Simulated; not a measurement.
# Work function of Pt(100) under Te

PBE in the unnamed code; the work function is that of the covered face.

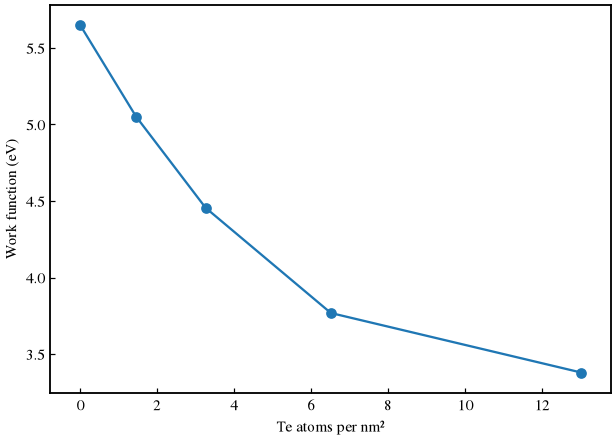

The clean face has 5.65 eV. With Te the work function falls to 3.38 eV at 13.0 per nm², the densest layer that was run. Te was placed in hollows in every run. Whether layers this dense form on the real surface, or with other sites, isn't tested.

Unless a measurement is named, the values are calculated.

Wall times in the study that this comes from, which may hold more runs than are used here (unnamed code, PBE, cutoff 420 eV), all on 4 threads of Arm Neoverse V1, shared host:

| run | formula | atoms | k-mesh | wall time |
| --- | --- | --- | --- | --- |
| relaxation of atoms | Pt | 4 | 11×11×1 | 17 s |
| relaxation of atoms | TePt36 | 37 | 4×4×1 | 20 min |
| relaxation of atoms and DOS | TePt16 | 17 | 6×6×1 | 5.4 min |
| relaxation of atoms and DOS | TePt8 | 18 | 6×6×1 | 4.6 min |
| relaxation of atoms | TePt4 | 5 | 11×11×1 | 37 s |
